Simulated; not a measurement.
```sh
dft run in.yaml --threads 2 --pin off --events-out ev --progress --plain --max-ram 4352MiB
```

```yaml
crystal:
  periodic: [false, false, false]
  atoms:
    - {symbol: C, position_ang: [-0.120698, 1.174228, -1.124524]}
    - {symbol: C, position_ang: [-0.296936, 0.267807, -0.172756]}
    - {symbol: C, position_ang: [0.499295, -1.018623, 0.116062]}
    - {symbol: Al, position_ang: [-0.516771, -0.323572, 1.595604]}
    - {symbol: H, position_ang: [0.590902, 1.026646, -1.938214]}
    - {symbol: H, position_ang: [-0.683496, 2.103033, -1.136893]}
    - {symbol: H, position_ang: [1.565681, -1.022714, -0.111802]}
    - {symbol: H, position_ang: [0.017332, -1.909666, -0.303394]}
    - {symbol: H, position_ang: [-1.055310, -0.297139, 3.075916]}
basis:
  gaussian: {orbitals: def2-TZVPP}
hamiltonian: {xc: {name: wB97M-V}}
```

Describe the molecule in this file.

Formula C3H5Al. The point group is C1. Coordination, clear cases only: 1 C trigonal planar.

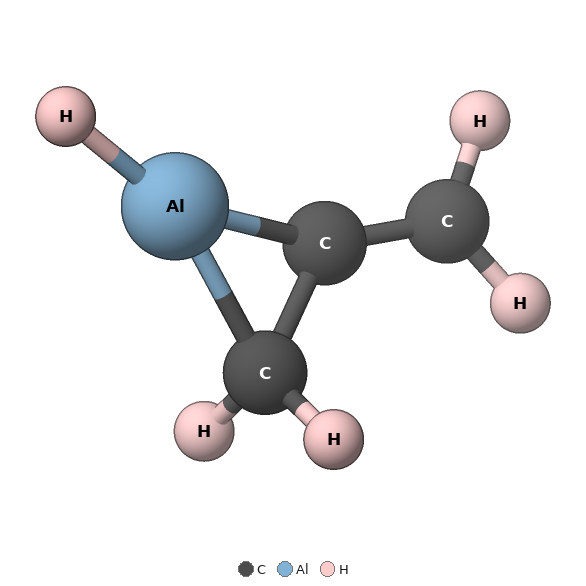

Time and hardware: the wB97M-V/def2-TZVPP run behind this (9 atoms in its input) took 9 s of wall time on 2 threads of Arm Neoverse V2. The host was shared, so the time is rough. The program was a development build.
